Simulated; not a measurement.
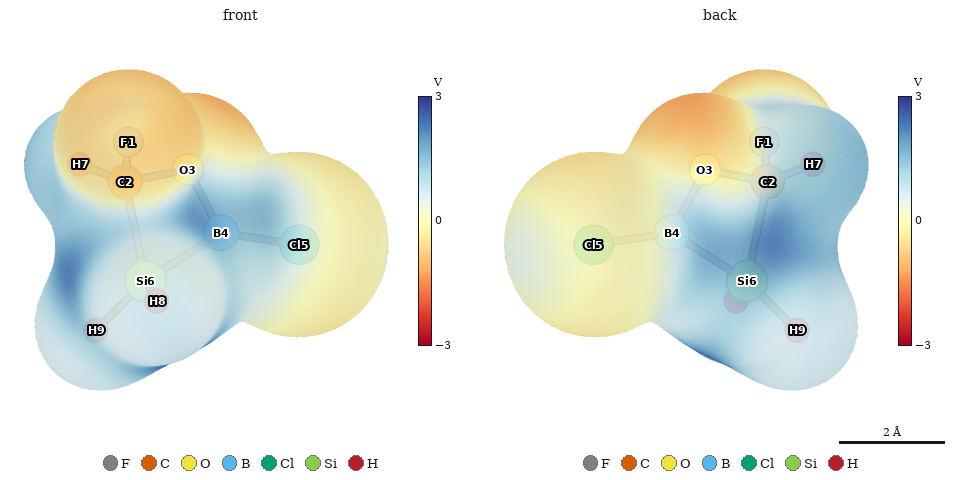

Figure. CH$_{3}$BClFOSi. The molecular electrostatic potential painted on the density surface at 0.004 e/bohr³, seen from the front and from behind; red is negative and blue positive.

The calculation used an electronic-structure code, RKS B3LYP-D4/def2-SVP.

Input file:

```
crystal:
  periodic: [false, false, false]
  atoms:
    - { symbol: F, position_ang: [1.3341, -1.8164, -0.3292] }
    - { symbol: C, position_ang: [0.9794, -0.4328, -0.2014] }
    - { symbol: O, position_ang: [0.3842, 0.0712, -1.3876] }
    - { symbol: B, position_ang: [-0.8191, 0.6047, -0.8762] }
    - { symbol: Cl, position_ang: [-1.846, 2.1129, -1.2827] }
    - { symbol: Si, position_ang: [-0.4488, -0.1746, 0.8586] }
    - { symbol: H, position_ang: [1.8914, 0.1717, 0.1155] }
    - { symbol: H, position_ang: [-1.154, -1.4115, 1.129] }
    - { symbol: H, position_ang: [-0.2327, 0.8285, 1.957] }
basis:
  gaussian: { orbitals: def2-SVP }
hamiltonian:
  xc: b3lyp
  dispersion: d4
relax:
  f_tol: 0.02
  max_steps: 50
output:
  orbitals: {}
```

Command:

```sh
dft run input.yaml --threads 2 --pin off --max-ram 3072MiB --backend cpu --events-out ev --progress --plain --runs-dir out
```

The fields are those of the run's last geometry, not of the input's.

### Where is the surface potential most negative and most positive?

The most negative region (about −1.2 V) lies over O3, the most positive (about +2.5 V) over Si6. Cl5 shows a σ-hole: about +0.5 V at the tip opposite its bond, against about −0.2 V on its flanks. O3 is a likely acceptor of a hydrogen bond.

Time and hardware: the B3LYP-D4/def2-SVP relaxation behind this (9 atoms in its input) took 54 s (wall time) on 2 threads of Intel Xeon Platinum 8259CL (Skylake/Cascade Lake), with a peak memory of 0.26 GiB. The host was shared, so the time is rough. The program was a development build.
